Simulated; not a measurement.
# 1T-ZrSSe 4 layers from above and from the side

1T-ZrSSe 4 layers; a = 3.690 Å in the plane. Cell and atoms were relaxed with PBE with D3(BJ) dispersion.

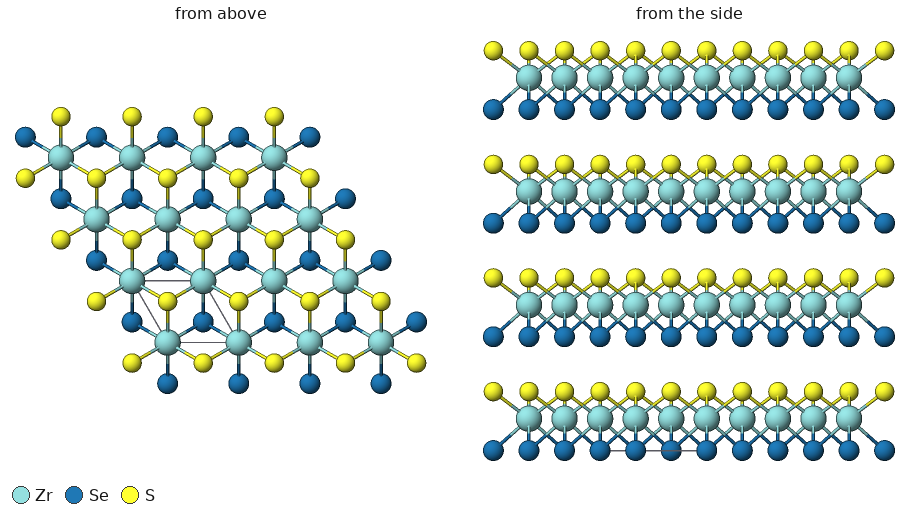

Four layers lie on one another. The gap between them, from the highest nuclei of one to the lowest of the next, measures 2.84 or 2.85 Å, and no bonds cross it. The closest atoms on its two sides are 3.55 Å apart. Around each Zr lie three S and three Se, at the corners of an octahedron, 2.55–2.70 Å away. Seen from above, the upper and lower neighbours of Zr show at different places, turned by about 60°, which tells the octahedron from a prism.

Cost of the run (cell relaxation, PBE-D3(BJ), ZrSeS, 12 atoms, k-mesh 12×12×1, cutoff 420 eV): 12 min of wall time on 4 threads of Arm Neoverse V1, shared host.
